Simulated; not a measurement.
# Photoemission of Si(111) with OH, part 2 of 4

Aim: core-level components, unfolded bands and work function of Si(111) with OH.

DFT, PBE, plane-wave PAW, scalar-relativistic; PAW set soft_1 (the session's first sound run).

So far, gap on the k-mesh (eV): step 2 (relaxing the atoms) 0.930.

### 3. Bands by layer

The main run: bands along the zone's path, each state's share in the top and middle regions, the DOS and the planar potential. The cell holds 4 small cells, so the bands are unfolded.

input.yaml

```yaml
crystal:
  lattice:
    - [7.6791796437, 0.0, 0.0]
    - [3.8395898218, 6.6503646517, 0.0]
    - [0.0, 0.0, 24.6337769138]
  atoms:
    - { symbol: H, position: [0.0538299551, 0.0501956295, 0.7186085187] }
    - { symbol: H, position: [0.5538299551, 0.0501956295, 0.7186085187] }
    - { symbol: H, position: [0.0538299551, 0.5501956295, 0.7186085187] }
    - { symbol: H, position: [0.5538299551, 0.5501956295, 0.7186085187] }
    - { symbol: O, position: [-0.0118013152, -0.0125516255, 0.6996814812] }
    - { symbol: O, position: [0.4881986848, -0.0125516255, 0.6996814812] }
    - { symbol: O, position: [-0.0118013152, 0.4874483745, 0.6996814812] }
    - { symbol: O, position: [0.4881986848, 0.4874483745, 0.6996814812] }
    - { symbol: Si, position: [-0.0021119165, -0.0036261517, 0.6313534155] }
    - { symbol: Si, position: [0.4978880835, -0.0036261517, 0.6313534155] }
    - { symbol: Si, position: [-0.0021119165, 0.4963738483, 0.6313534155] }
    - { symbol: Si, position: [0.4978880835, 0.4963738483, 0.6313534155] }
    - { symbol: Si, position: [0.8316492104, 0.330243596, 0.5994344343] }
    - { symbol: Si, position: [0.3316492104, 0.330243596, 0.5994344343] }
    - { symbol: Si, position: [0.8316492104, 0.830243596, 0.5994344343] }
    - { symbol: Si, position: [0.3316492104, 0.830243596, 0.5994344343] }
    - { symbol: Si, position: [0.8336799645, 0.3330989686, 0.5034236864] }
    - { symbol: Si, position: [0.3336799645, 0.3330989686, 0.5034236864] }
    - { symbol: Si, position: [0.8336799645, 0.8330989686, 0.5034236864] }
    - { symbol: Si, position: [0.3336799645, 0.8330989686, 0.5034236864] }
    - { symbol: Si, position: [0.1669937934, 0.1664838496, 0.4710523311] }
    - { symbol: Si, position: [0.6669937934, 0.1664838496, 0.4710523311] }
    - { symbol: Si, position: [0.1669937934, 0.6664838496, 0.4710523311] }
    - { symbol: Si, position: [0.6669937934, 0.6664838496, 0.4710523311] }
    - { symbol: Si, position: [0.166666667, 0.166666667, 0.375247085] }
    - { symbol: Si, position: [0.666666667, 0.166666667, 0.375247085] }
    - { symbol: Si, position: [0.166666667, 0.666666667, 0.375247085] }
    - { symbol: Si, position: [0.666666667, 0.666666667, 0.375247085] }
    - { symbol: Si, position: [0.0, 0.0, 0.343430893] }
    - { symbol: Si, position: [0.5, 0.0, 0.343430893] }
    - { symbol: Si, position: [0.0, 0.5, 0.343430893] }
    - { symbol: Si, position: [0.5, 0.5, 0.343430893] }
    - { symbol: H, position: [0.0, 0.0, 0.284162677] }
    - { symbol: H, position: [0.5, 0.0, 0.284162677] }
    - { symbol: H, position: [0.0, 0.5, 0.284162677] }
    - { symbol: H, position: [0.5, 0.5, 0.284162677] }
kpoints:
  mp_grid: { grid: [3, 3, 1] }
scf:
  occupations: { method: fermi_dirac, width: 0.02 }
  n_extra_bands: 36
hamiltonian:
  xc: pbe
  pseudopotentials: { kind: paw, paw: { folder: soft_1 } }
output:
  forces: true
  write_potential: true
  volumetric_format: []
  dos:
    projected:
      site_lists:
        adsorbate: [4, 0, 5, 1, 6, 2, 7, 3]
        layer_1: [8, 9, 10, 11]
        layer_2: [12, 13, 14, 15]
        layer_3: [16, 17, 18, 19]
        middle: [20, 21, 22, 23]
        other_layers: [24, 25, 26, 27, 28, 29, 30, 31, 32, 33, 34, 35]
    de: 0.05
    e_range: [-30, 12]
    method: { smearing: { sigma: 0.12, scheme: gaussian } }
  eigenstates:
    kpoints:
      - [0.33333333, -0.33333333, 0.0]
      - [0.25, -0.375, 0.0]
      - [0.16666667, -0.41666667, 0.0]
      - [0.08333333, -0.45833333, 0.0]
      - [0.0, 0.5, 0.0]
      - [-0.08333333, 0.45833333, 0.0]
      # [... 29 more points ...]
      - [0.25, 0.5, 0.0]
      - [0.29166667, -0.41666667, 0.0]
    e_range: [-8.0, 6.0]
    unfold:
      supercell_matrix: [[2, 0, 0], [0, 2, 0], [0, 0, 1]]
      layers:
        axis: 3
        edges: [0.121784, 0.386171, 0.398169, 0.604602, 0.615392, 0.880984]
efield:
  axis: 3
  dipole_correction: true
```

Command:

```
$ dft run input.yaml --threads 4 --pin off --max-ram 11264MiB --backend cpu --events-out ev --progress --plain --runs-dir out
```

Numbers of over 12 decimals in the logs are rounded to 6 here.

The program printed:

```text
[...]
Crystal: 36 atoms, lattice volume = 1258.031 Å³
Basis set: ecut = 420 eV, 24545 PW (Γ), exchange–correlation on 108×108×360 points (8 copies of the dense FFT grid, shifted against one another)
Bands: 100, of which v1, the nominal top of the filled ones, is band 64 counted from 1 (63 counted from 0)
Symmetry: 4 space group operations
[...]
k-points: 5 of 9 (time reversal used)
[...]
SCF iter   1: F=—  HF=-17667.238586 eV  |F-HF|=—  |Δ(HF+E_count)|=         —  Δρ=5.45e-2  dr2=3.56e1  ethr=3.10e-3  p=0.000 e·Å  D=2.58e-7 V/Å  ΔV_dip=-0.00 eV  dr2_dipole=5.71e-2  V_vac-E_F(+/−)=6.24/6.24 eV  ⟨swp⟩=10.0  Hψ=3247  notcnv=0  defer=40
[...]
SCF iter  11: F=-17657.412342 eV  HF=-17657.412342 eV  |F-HF|=1.83e-8  |Δ(HF+E_count)|=   2.10e-7  Δρ=2.10e-6  dr2=5.07e-8  ethr=7.81e-11  p=0.054 e·Å  D=7.73e-3 V/Å  ΔV_dip=-0.19 eV  dr2_dipole=2.00e-9  V_vac-E_F(+/−)=3.84/4.03 eV  ⟨swp⟩=25.6  Hψ=5954  notcnv=0
SCF 1 converged in 11 iterations: F = -17657.412342 eV  dr2 = 5.07e-8
[...]
NSCF: frozen V_eff on 37 k-points
efield: sawtooth ramp at fractional position 0.9514 (kept from the solve that this one continues, or follows in the run), width 0.1000; the density the first Hamiltonian is built on has a dipole p = 0.054 e·Å; the dipole correction subtracts the counter field D = 7.73e-3 V/Å, which shifts the + side's vacuum level by -0.19 eV against the − side's; the planar-averaged density in the ramp window peaks in size at 4.2e-6 e/Å³
[...]
SCF converged after 11 iterations
Free energy (F): -17657.412342 eV
[...]
Internal energy: -17657.412342 eV  (E = F + TS)
E sigma→0 (E₀):  -17657.412342 eV
Fermi energy:    0.511394 eV
Dipole field:    D = 0.007702 V/Å  (p = 0.053545 e·Å, saw-weighted, corrected)
Work function:   Φ+ = 3.8370 eV   Φ− = 4.0268 eV
[...]
--- Forces (eV/Å), atoms counted from 1 ---
  atom   1  H     -0.01682531    -0.00757164    -0.01271662
  atom   2  H     -0.01682531    -0.00757164    -0.01271662
  atom   3  H     -0.01682531    -0.00757164    -0.01271662
  atom   4  H     -0.01682531    -0.00757164    -0.01271662
  atom   5  O      0.01602929     0.00372038     0.01089477
  atom   6  O      0.01602929     0.00372038     0.01089477
  atom   7  O      0.01602929     0.00372038     0.01089477
  atom   8  O      0.01602929     0.00372038     0.01089477
  atom   9  Si    -0.00004502     0.00817605     0.00003640
  atom  10  Si    -0.00004502     0.00817605     0.00003640
  atom  11  Si    -0.00004502     0.00817605     0.00003640
  atom  12  Si    -0.00004502     0.00817605     0.00003640
  atom  13  Si    -0.00009508    -0.00301013     0.00232594
  atom  14  Si    -0.00009508    -0.00301013     0.00232594
  atom  15  Si    -0.00009508    -0.00301013     0.00232594
  atom  16  Si    -0.00009508    -0.00301013     0.00232594
  atom  17  Si    -0.00019677     0.00185758    -0.00101760
  atom  18  Si    -0.00019677     0.00185758    -0.00101760
  atom  19  Si    -0.00019677     0.00185758    -0.00101760
  atom  20  Si    -0.00019677     0.00185758    -0.00101760
  atom  21  Si    -0.00006167    -0.00092987     0.00145803
  atom  22  Si    -0.00006167    -0.00092987     0.00145803
  atom  23  Si    -0.00006167    -0.00092987     0.00145803
  atom  24  Si    -0.00006167    -0.00092987     0.00145803
  atom  25  Si     0.00094615    -0.00245235    -0.07937243
  atom  26  Si     0.00094615    -0.00245235    -0.07937243
  atom  27  Si     0.00094615    -0.00245235    -0.07937243
  atom  28  Si     0.00094615    -0.00245235    -0.07937243
  atom  29  Si    -0.00023706     0.00077755     0.84936698
  atom  30  Si    -0.00023706     0.00077755     0.84936698
  atom  31  Si    -0.00023706     0.00077755     0.84936698
  atom  32  Si    -0.00023706     0.00077755     0.84936698
  atom  33  H      0.00049873    -0.00056027    -0.77098614
  atom  34  H      0.00049873    -0.00056027    -0.77098614
  atom  35  H      0.00049873    -0.00056027    -0.77098614
  atom  36  H      0.00049873    -0.00056027    -0.77098614
  max |Σ_I F_I| component: 5.31e-5 eV/Å
--- Band table (eV; the first three rows and the last of 5) ---
  k-point 0: bands = [... 60 lower, -0.4899, -0.4298, -0.0449, 0.0552, 0.9855, 0.9866, 0.9989, 1.4647, ... 32 higher]
  k-point 1: bands = [... 60 lower, -1.3862, -1.0251, -0.9479, -0.4138, 1.1198, 1.7277, 1.7877, 1.8935, ... 32 higher]
  k-point 2: bands = [... 60 lower, -1.3898, -1.0206, -0.9448, -0.4099, 1.1219, 1.7297, 1.7897, 1.8901, ... 32 higher]
  k-point 4: bands = [... 60 lower, -1.6815, -1.3839, -1.2941, -1.2924, 2.0544, 2.1938, 2.2608, 2.2612, ... 32 higher]
```

Elapsed: 6.1 min, on 4 threads of Intel Xeon at 2.50GHz (Skylake/Cascade Lake), shared host; peak memory 4.8 GiB.

In the SCF lines HF is the Harris–Foulkes energy and dr2 the Hartree energy of the density residual, in eV; the loop may stop once dr2 is under the threshold and the program's other checks hold. Hψ counts applications of the Hamiltonian.

This step gave:

| Property | Result |
| --- | --- |
| Fermi energy | 0.5114 eV |
| zero of energy | valence-band maximum |
| share of occupied states in no projected shell | 0.0118 of the occupied states in the window |
| upper vacuum level less the lowest empty level (Kohn–Sham affinity) | 3.363 eV |

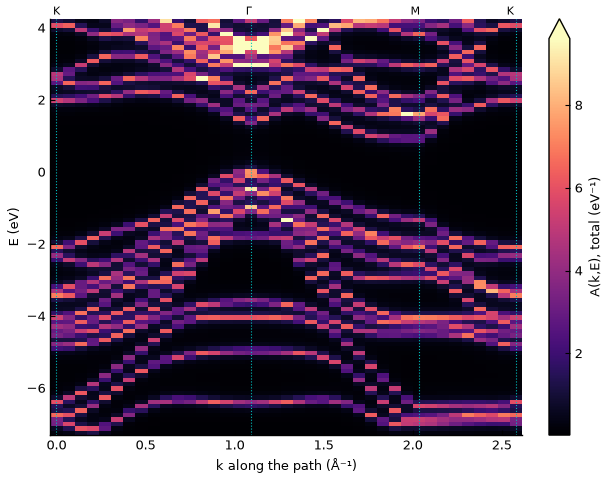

A(k,E), total over k along the path and E. Zero: valence-band maximum.

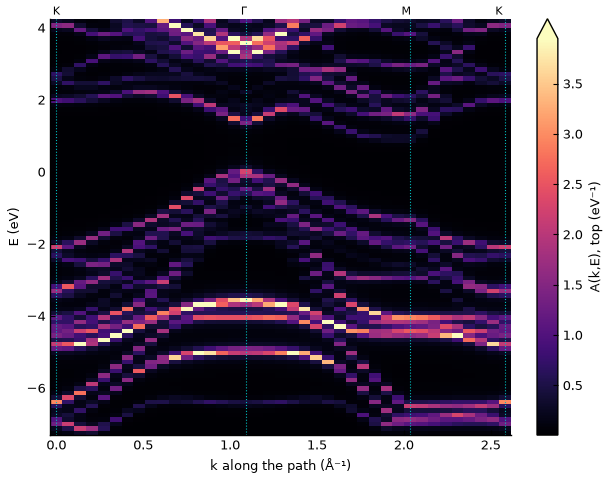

A(k,E), top over k along the path and E. Zero: valence-band maximum.

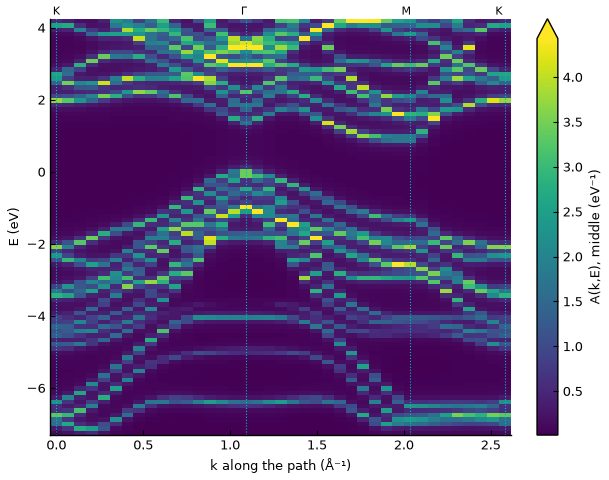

A(k,E), middle over k along the path and E. Zero: valence-band maximum.

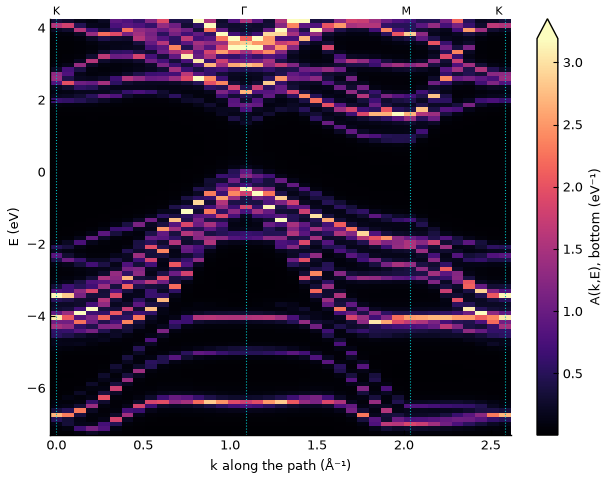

A(k,E), bottom over k along the path and E. Zero: valence-band maximum.

Peaks of A(k,E) at the labelled points: for each region the eleven nearest the zero at most, each over 6 % of that point's highest, less those above the energy where the solved bands run out; weight and spread sum the levels within three half widths or 0.3 eV, so near peaks share levels. Peaks of the spectral function, the first 40 of 131 rows:

```
point  weight on  E (eV)  A (1/eV)  weight near the peak  rms spread of levels (eV)
    K      total   -4.48     6.885                     2                      0.118
    K      total   -4.24     6.957                     3                       0.19
    K      total   -4.02     6.788                     2                      0.115
    K      total   -3.42     6.921                     2                      0.083
    K      total   -3.26     6.986                     2                      0.083
    K      total   -2.36     6.579                     2                      0.141
    K      total   -2.08     6.592                     2                      0.141
    K      total       2     6.445                     1                          0
    K      total    2.54     7.127                     2                      0.071
    K      total    2.68     7.121                     2                      0.071
    K      total    4.08     6.344                     1                          0
    K        top   -4.48     2.845                  0.68                      0.114
    K        top   -4.24     1.849                 0.879                      0.187
    K        top   -4.02     1.395                 0.459                      0.114
    K        top   -3.26     2.962                 0.517                      0.054
    K        top   -2.36     0.992                 0.486                      0.129
    K        top   -2.08     2.219                 0.486                      0.129
    K        top       2     1.138                 0.177                          -
    K        top    2.54     0.709                 0.237                       0.07
    K        top    2.68     0.989                 0.237                       0.07
    K        top    4.08     1.608                 0.254                          0
    K     middle   -4.48     2.672                 0.721                      0.117
    K     middle   -4.24     2.235                 0.849                      0.168
    K     middle   -4.02     0.981                 0.455                      0.104
    K     middle   -3.42     2.829                 0.801                      0.083
    K     middle   -3.26     2.723                 0.801                      0.083
    K     middle   -2.36     3.781                  1.13                      0.141
    K     middle   -2.08     3.644                  1.13                      0.141
    K     middle       2     4.455                 0.694                          0
    K     middle    2.54     3.764                 1.065                      0.071
    K     middle    2.68      3.83                 1.065                      0.071
    K     middle    4.08     2.751                 0.434                          0
    K     bottom   -4.48     1.065                 0.497                      0.107
    K     bottom   -4.24     2.464                 1.096                      0.165
    K     bottom   -4.02     3.917                 0.953                      0.111
    K     bottom   -3.42     3.094                 0.574                      0.061
    K     bottom   -3.26     0.871                 0.574                      0.061
    K     bottom   -2.36      1.46                 0.294                      0.119
    K     bottom   -2.08     0.484                 0.294                      0.119
    K     bottom       2     0.744                 0.113                          0
```

The DOS has structure finer than the step of the table below, so its rows give means over 2 eV, whole bins alone (the curve runs from -22.5 to 4.58 eV). Peaks (eV: height): total -20.6: 34.5, -4.1: 30.4, -1.8: 30.0, 4.2: 47.1; Si 3p -2.9: 20.5, -2.3: 19.3, -1.8: 25.3, 4.2: 23.1; Si 3s -10.8: 7.74, -9.7: 8.12, -9.4: 11.0, -6.4: 7.57; O 2p -9.3: 4.25, -8.1: 6.21, -5.0: 3.79, -4.1: 9.60; H 1s -20.6: 4.54, -6.4: 2.06, -4.1: 2.88, 4.1: 2.44.

DOS against E, zero at the valence-band maximum; means over each step; values in states/eV/cell:

```
E (eV)  total  Si 3p  Si 3s    O 2p     H 1s     O 2s
   -20   4.00  0.267  0.177  0.0967    0.526     2.90
   -18      0      0      0       0        0        0
   -16      0      0      0       0        0        0
   -14      0      0      0       0        0        0
   -12  0.884  0.115  0.731  0.0141   0.0137  0.00123
   -10   9.09   1.88   5.56    1.17    0.379  0.00935
    -8   7.17   1.97   3.14    1.39    0.534   0.0666
    -6   9.12   3.87   2.97    1.41    0.559    0.199
    -4   15.8   8.79   1.09    4.81    0.842   0.0942
    -2   16.1   13.6  0.647    1.17    0.354   0.0304
     0   2.25   1.95  0.107  0.0762  0.00572  0.00305
     2   13.0   7.29   2.66   0.208    0.360    0.154
```

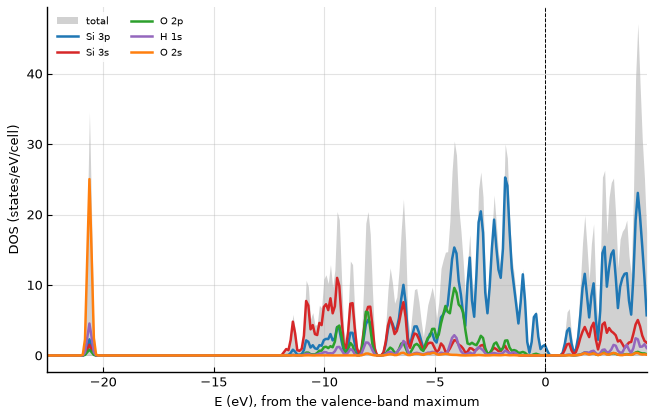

DOS against E.

This run's widths, added to any smearing of the DOS itself: Gaussian 0.1 eV, Lorentzian 0.05 eV plus 0.08 an eV of depth. Intensity against binding energy, zero at the valence-band maximum; values in % of the maximum within 13 eV:

```
binding energy (eV)  21.2 eV  60 eV  1486.7 eV  8047.8 eV
                0.0     2.50   3.11       4.73       1.74
                2.5     22.3   24.0       38.3       17.9
                5.0     47.3   50.5       45.9       32.9
                7.5     19.0   18.2       48.9       45.8
               10.0     19.4   19.5       88.3       88.7
               12.5        -   1.83       9.91       9.60
               15.0        -  0.936       3.96       3.02
               17.5        -   1.60       7.15       4.30
               20.0        -   12.8       59.9       33.1
               22.5        -      -          -          -
```

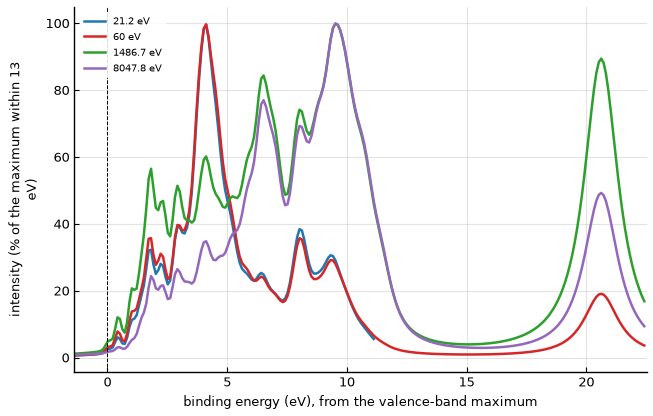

Intensity, plotted against binding energy.

Maxima picked by a test of local sharpness, so broad peaks and shoulders can be missing; peaks within 0.45 eV of a curve's cut are left out. Valence peaks, by row:

```
photon energy (eV)  binding energy (eV)  height (% of the maximum within 13 eV)  main shell  its share (%)
              21.2                9.344                                    30.7        O 2p          68.56
              21.2                8.044                                   38.67        O 2p          70.83
              21.2                6.444                                   25.37        O 2p           59.6
              21.2                4.094                                     100        O 2p          85.49
              21.2                2.944                                   39.43        O 2p          72.37
              21.2                2.244                                   28.31        O 2p          69.37
              21.2                1.794                                   33.06        O 2p          65.43
              21.2               0.4438                                    6.23        O 2p          58.87
                60                20.59                                    19.1        O 2s          87.85
                60                9.344                                   29.27        O 2p          76.52
                60                8.044                                   35.95        O 2p          81.08
                60                6.444                                   24.25        O 2p          66.36
                60                4.094                                     100        O 2p          90.94
                60                2.944                                   40.04        O 2p          75.82
                60                2.244                                   31.33        O 2p          66.68
                60                1.794                                   36.63        O 2p          62.83
                60               0.4438                                    8.01       Si 3p          48.93
              1487                20.59                                   89.44        O 2s           95.8
              1487                9.544                                     100       Si 3s          92.91
              1487                8.044                                    74.4       Si 3s          84.13
              1487                6.494                                   84.65       Si 3s           78.7
              1487                5.244                                   48.24       Si 3s          61.92
              1487                4.094                                   60.36       Si 3s          46.24
              1487                2.944                                   51.54       Si 3p          51.19
              1487                2.294                                   47.36       Si 3p          58.25
              1487                1.794                                   57.02       Si 3p          62.88
              1487                1.044                                   21.03       Si 3p          81.71
              1487               0.4438                                   12.54       Si 3p          82.59
              8048                20.59                                   49.27        O 2s          93.64
              8048                9.544                                     100       Si 3s          98.68
              8048                8.044                                   69.56       Si 3s          95.47
              8048                6.494                                   77.14       Si 3s          93.01
              8048                4.094                                      35       Si 3s          83.48
              8048                2.944                                   26.48       Si 3s          80.18
              8048                2.294                                   21.87       Si 3s          76.38
              8048                1.844                                   24.66       Si 3s           74.1
```

The planar mean, electrostatic potential oscillates, so the rows of the table below give means over windows of 2 Å about each position, cut where the curve ends. Its maxima inside the range that stand out by 2 % of the span (Å: eV): 10.4: 1.93, 13.5: 1.95, 16.6: 1.46. Its minima: 8.9: -10.3, 12.0: -10.3, 15.2: -10.2, 17.4: -1.16.

From the valence-band maximum. Planar mean, electrostatic potential against z; means over each step:

```
z (Å)  planar mean, electrostatic potential (eV)
    0                                       4.42
    2                                       4.48
    4                                       4.48
    6                                       3.99
    8                                      -3.54
   10                                      -2.25
   12                                      -6.65
   14                                      -2.14
   16                                      -4.00
   18                                       1.89
   20                                       4.29
   22                                       4.29
   24                                       4.32
```

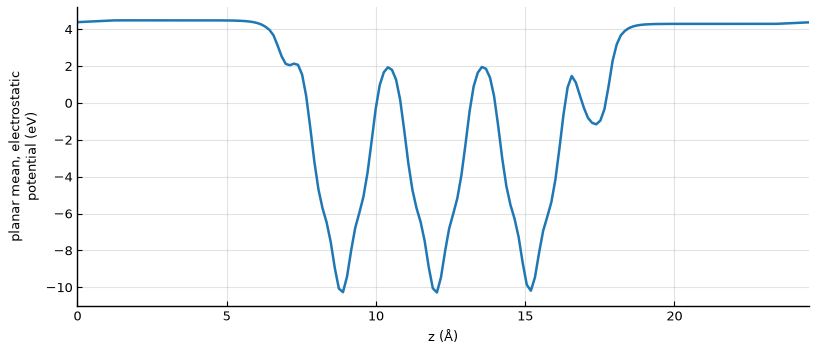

Planar mean, electrostatic potential against z.

(Part 2 of 4 ends here.)

[Logs are printed without paths, hosts, clocks, repeated set-up lines and the standing remarks that a program may print on its own settings, such as how far it seeks lower states.]

[Hosts, paths, dates, database ids (printed as entryN), source tags and the programs' standing remarks are cut or masked in the printed files.]

[Maps of the electrostatic potential energy from the program leave out the sawtooth potential of an applied field or a dipole correction, so their vacuum need not be flat; work functions include it.]
